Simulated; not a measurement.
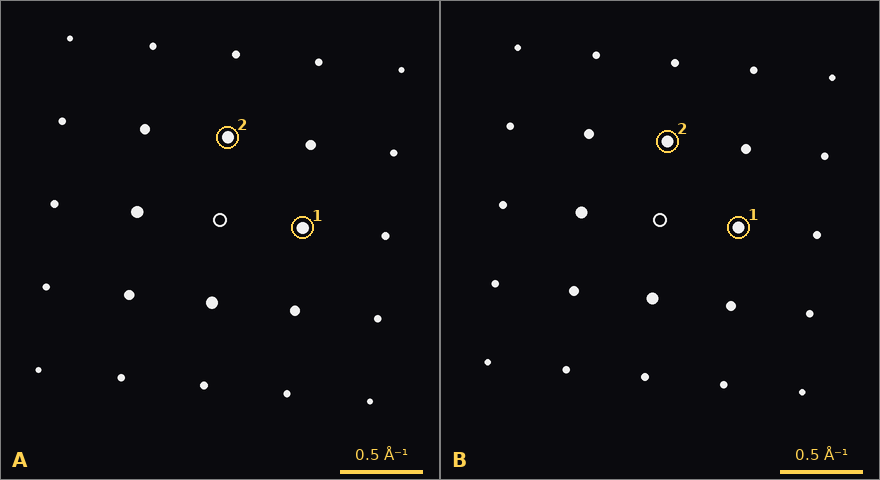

Kinematic electron diffraction patterns (120 kV, B = 0.5 Å², same scale) along [001] of the run's own cell, for the start and the end of one relaxation of CdMo with DFT, PAW plane waves, pbe. k mesh 11×11×4. The start is a generated model structure, and the relaxation ends in the nearest stationary point of its symmetry, not necessarily the ground state. Spot 1 is -1 -1 0 and spot 2 is 1 -1 0 in both.

Start structure:

```
Mo Cd
1.0
     2.91968    0.00000    0.00000
     0.00000    2.91968    0.00000
     0.00000    0.00000    9.00233
Mo Cd
2 2
Cartesian
  0.0000 1.4598 5.4734
  1.4598 0.0000 3.5289
  0.0000 1.4598 1.1703
  1.4598 0.0000 7.8320
```

Question: Which pattern belongs to the start structure, and which to the relaxed one?

Answer: B is the start: its cell gives d(1) = 2.065 Å, d(2) = 2.065 Å and an angle of 90.0°. A is the relaxed structure, with d(1) = 1.958 Å (-5.2 %), d(2) = 1.958 Å (-5.2 %) and 90.0°.

Question: Summarise the relaxation behind the change.

Answer: The volume changed by -5.6 % to 18.11 Å³ an atom; with the mean shift removed, the atoms moved by up to 0.09 Å relative to the cell; the space group stayed P4/nmm (No. 129); the free energy fell by 52 meV an atom. Relaxed cell: a = 2.769 Å, b = 2.769 Å, c = 9.448 Å, α = 90.00°, β = 90.00°, γ = 90.00°.

The run behind this (4 atoms in its input) took 31 s of wall time on 2 threads (processor not recorded). Launch command: `dft run input.yaml --threads 2 --pin off --max-ram 2560MiB --backend cpu --events-out ev --progress --plain --runs-dir out`. The program was a development build.
